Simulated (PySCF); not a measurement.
# Run report: C6H22O15Si10, NMR shielding calculation

The run: NMR shielding calculation of C6H22O15Si10. Method and program: GIAO KT3/pcSseg-1 NMR shielding, non-relativistic, gas phase (PySCF 2.14.0).

The geometry comes from this level: GFN2-xTB. Figures and captions count atoms from 1; the log counts them from 0 in places.

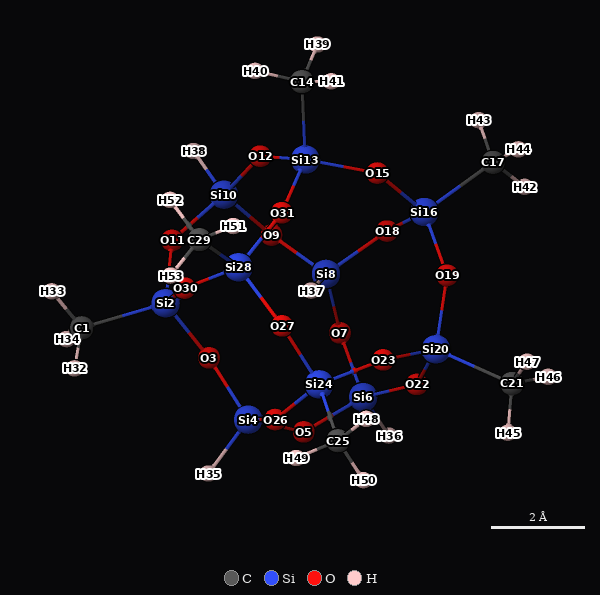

*The input geometry (ball-and-stick view, seen at a tilt; atoms are numbered from 1 in the order of the input).*

Bond lengths as drawn: C–H 1.08 Å, C–Si 1.88 to 1.89 Å, H–Si 1.44 to 1.45 Å and O–Si 1.61 to 1.63 Å.

Input file:
```
{"job": {"kind": "nmr", "xc": "KT3", "basis": "pcSseg-1", "pop": false}, "charge": 0, "multiplicity": 1}
C      4.688510    -0.831118    -1.739855
Si     2.919907    -0.841424    -1.078760
O      1.876398    -0.424045    -2.255018
Si     1.130080     0.809210    -2.982407
O     -0.264022     0.366861    -3.673722
Si    -1.651674    -0.366113    -3.299433
O     -1.309216    -1.820379    -2.681039
Si    -0.819245    -1.949129    -1.156910
O      0.180281    -3.203420    -1.077233
Si     1.369976    -3.230232     0.016798
O      2.596822    -2.335574    -0.529567
O      0.841855    -2.739178     1.460511
Si     0.165887    -1.530788     2.319068
C      0.411727    -1.924116     4.152060
O     -1.430851    -1.372894     2.067221
Si    -2.620289    -1.410653     0.964693
C     -4.167494    -2.170100     1.723263
O     -2.117286    -2.325134    -0.280707
O     -2.944912     0.071465     0.391259
Si    -2.670836     1.152921    -0.789511
C     -4.151895     2.327782    -0.807098
O     -2.554052     0.494715    -2.275027
O     -1.319078     1.964434    -0.436589
Si     0.169120     2.569730    -0.626801
C      0.068362     4.454002    -0.690845
O      0.874579     2.057814    -1.996309
O      1.080462     2.134382     0.639104
Si     1.919367     0.910232     1.288062
C      3.076069     1.612507     2.605292
O      2.840666     0.198680     0.158503
O      0.878697    -0.124657     1.966831
H      4.970718     0.161773    -2.072514
H      5.397358    -1.140456    -0.979988
H      4.795331    -1.505180    -2.582405
H      1.950884     1.311253    -4.065573
H     -2.407970    -0.558275    -4.510953
H     -0.216160    -0.727014    -0.651578
H      1.825455    -4.592122     0.144001
H     -0.052995    -2.863383     4.430488
H      1.466098    -1.991192     4.397409
H     -0.023083    -1.147467     4.771570
H     -4.970868    -2.234773     0.998195
H     -3.970743    -3.169618     2.094715
H     -4.515349    -1.567523     2.554163
H     -4.025484     3.114139    -1.542815
H     -5.072881     1.804657    -1.039379
H     -4.279477     2.798295     0.161384
H     -0.371318     4.848203     0.218542
H      1.047299     4.904936    -0.808578
H     -0.548055     4.776829    -1.522931
H      2.516013     2.123499     3.380444
H      3.649535     0.821336     3.076100
H      3.776286     2.323424     2.180870
```

The first line tells a small driver script what to run in PySCF; the rest is the geometry in Å.

Machine: 4 CPU threads, shared host.

Launch command:
```bash
OMP_NUM_THREADS=4 python <driver script> task.json out
```

The program's output:
```
start: PBE on a coarse grid of 49398 points
cycle   1  E = -4261.3245642073  dE =  6.747e+00  |g| = 3.208e+00  |ddm| = 8.084e+00
cycle   2  E = -4257.1290754441  dE =  4.195e+00  |g| = 5.649e+00  |ddm| = 7.424e+00
cycle   3  E = -4263.0611802146  dE = -5.932e+00  |g| = 4.596e-01  |ddm| = 5.899e+00
cycle   4  E = -4263.0945763219  dE = -3.340e-02  |g| = 2.611e-01  |ddm| = 6.037e-01
cycle   5  E = -4263.1088003661  dE = -1.422e-02  |g| = 6.579e-02  |ddm| = 2.173e-01
cycle   6  E = -4263.1094957410  dE = -6.954e-04  |g| = 2.595e-02  |ddm| = 6.797e-02
cycle   7  E = -4263.1096243946  dE = -1.287e-04  |g| = 5.010e-03  |ddm| = 2.396e-02
final grid: 419592 points
cycle   8  E = -4308.0727762729  dE = -8.452e-02  |g| = 5.452e-01  |ddm| = 9.623e-01
cycle   9  E = -4308.0208634047  dE =  5.191e-02  |g| = 7.028e-01  |ddm| = 8.543e-01
cycle  10  E = -4308.1033159345  dE = -8.245e-02  |g| = 1.585e-01  |ddm| = 6.336e-01
cycle  11  E = -4308.1072163613  dE = -3.900e-03  |g| = 1.178e-02  |ddm| = 1.143e-01
cycle  12  E = -4308.1072450690  dE = -2.871e-05  |g| = 3.526e-03  |ddm| = 1.347e-02
cycle  13  E = -4308.1072465828  dE = -1.514e-06  |g| = 1.754e-03  |ddm| = 4.044e-03
cycle  14  E = -4308.1072443208  dE =  2.262e-06  |g| = 4.039e-04  |ddm| = 1.577e-03
cycle  15  E = -4308.1072469158  dE = -2.595e-06  |g| = 1.132e-04  |ddm| = 4.616e-04
cycle  16  E = -4308.1072497079  dE = -2.792e-06  |g| = 4.660e-05  |ddm| = 1.269e-04
converged SCF energy = -4308.1072497079

GIAO shielding tensors (ppm)
atom      isotropic    diamagn.    paramagn.     s11        s22        s33       span
  0 C      186.283     254.483     -68.200    180.147    181.914    196.789     16.642
  1 Si     433.308     897.070    -463.762    409.254    417.550    473.119     63.864
  2 O      210.130     420.161    -210.031    181.619    196.410    252.361     70.742
  3 Si     451.533     894.862    -443.329    447.865    453.010    453.723      5.859
  4 O      207.949     412.477    -204.528    168.955    189.395    265.498     96.543
  5 Si     441.030     894.130    -453.100    431.027    437.176    454.889     23.863
  6 O      208.356     412.177    -203.821    184.627    205.460    234.982     50.354
  7 Si     431.730     907.112    -475.382    393.100    443.229    458.861     65.762
  8 O      208.849     412.667    -203.818    184.598    206.176    235.774     51.176
  9 Si     441.683     894.818    -453.134    432.344    438.287    454.420     22.076
 10 O      209.807     413.988    -204.181    171.319    192.123    265.978     94.658
 11 O      209.758     417.445    -207.687    175.505    191.425    262.345     86.841
 12 Si     439.398     899.313    -459.915    417.544    423.623    477.028     59.484
 13 C      186.271     257.017     -70.745    180.253    182.142    196.419     16.166
 14 O      210.514     417.900    -207.386    171.956    192.163    267.423     95.467
 15 Si     426.311     898.972    -472.660    401.297    403.350    474.288     72.991
 16 C      187.307     255.871     -68.564    179.917    184.866    197.137     17.219
 17 O      199.306     418.009    -218.703    172.624    198.472    226.822     54.198
 18 O      210.355     417.593    -207.239    171.864    192.085    267.115     95.251
 19 Si     439.655     898.453    -458.798    417.818    423.579    477.567     59.749
 20 C      186.275     255.864     -69.588    180.225    182.064    196.538     16.313
 21 O      209.799     416.428    -206.629    175.631    191.402    262.364     86.733
 22 O      216.242     420.395    -204.154    183.418    197.787    267.520     84.102
 23 Si     438.379     899.741    -461.361    414.280    422.955    477.903     63.623
 24 C      186.542     257.281     -70.740    180.629    182.464    196.532     15.903
 25 O      212.151     417.640    -205.488    175.691    194.067    266.695     91.004
 26 O      215.045     419.234    -204.189    175.024    197.720    272.390     97.367
 27 Si     439.102     900.317    -461.215    416.315    423.693    477.297     60.982
 28 C      186.434     258.223     -71.789    180.884    182.074    196.344     15.460
 29 O      213.392     419.628    -206.236    177.657    195.765    266.754     89.096
 30 O      216.016     421.496    -205.480    183.375    197.567    267.105     83.731
 31 H       31.754      31.906      -0.152     26.862     30.325     38.075     11.213
 32 H       31.564      29.412       2.153     26.656     29.293     38.745     12.089
 33 H       31.583      28.524       3.059     26.802     29.101     38.846     12.044
 34 H       27.506      31.118      -3.612     23.023     24.268     35.226     12.203
 35 H       27.662      29.495      -1.833     23.093     23.690     36.203     13.111
 36 H       26.021      75.198     -49.177     23.835     25.561     28.667      4.832
 37 H       27.662      30.327      -2.666     23.075     23.826     36.084     13.010
 38 H       31.623      30.105       1.517     26.713     29.168     38.987     12.274
 39 H       31.777      32.703      -0.926     26.785     30.216     38.331     11.546
 40 H       31.670      34.545      -2.875     27.350     29.505     38.154     10.805
 41 H       31.602      30.251       1.351     26.407     29.730     38.667     12.260
 42 H       31.585      30.761       0.824     26.374     29.781     38.600     12.226
 43 H       31.651      31.637       0.014     27.252     29.178     38.522     11.270
 44 H       31.773      31.217       0.556     26.809     30.007     38.503     11.695
 45 H       31.622      29.284       2.338     26.714     29.289     38.863     12.149
 46 H       31.677      33.932      -2.256     27.338     29.538     38.155     10.816
 47 H       31.674      34.205      -2.532     27.338     29.377     38.306     10.968
 48 H       31.632      31.544       0.088     26.605     29.439     38.853     12.248
 49 H       31.753      31.850      -0.097     26.942     30.027     38.291     11.350
 50 H       31.694      34.777      -3.083     27.294     29.339     38.450     11.156
 51 H       31.789      33.294      -1.505     27.177     30.009     38.181     11.004
 52 H       31.644      32.155      -0.511     26.853     29.406     38.675     11.822
```

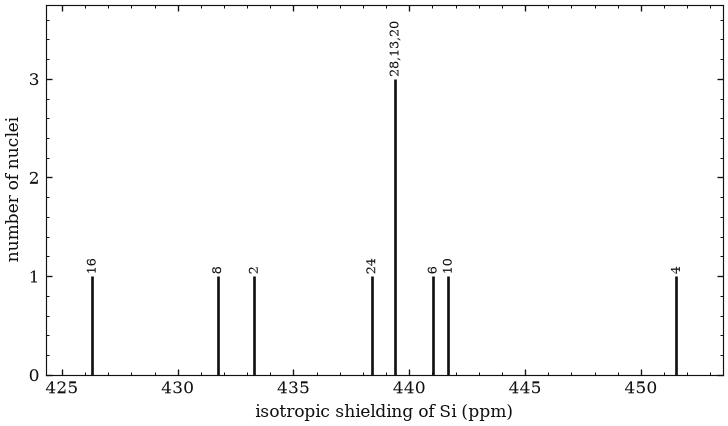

*Isotropic shieldings of the silicon nuclei in this fixed geometry, labelled by atom number; shielding grows to the right, so chemical shift grows to the left.*

The least shielded is Si16 (426.3 ppm), the most shielded Si4 (451.5 ppm).

Results in brief:

- outcome: converged
- total energy: −4308.107250 hartree
- HOMO: −7.53 eV
- LUMO: −0.31 eV
- dipole moment: 2.48 D
- isotropic shielding, C: 186.3 to 187.3 ppm
- isotropic shielding, Si: 426.3 to 451.5 ppm
- isotropic shielding, O: 199.3 to 216.2 ppm
- isotropic shielding, H: 26.0 to 31.8 ppm
- wall time: 64 s (CPU time 3.6 min)
- peak memory: 2.2 GiB

Hardware: 4 threads of Arm Neoverse N1. The machine was shared with other jobs.
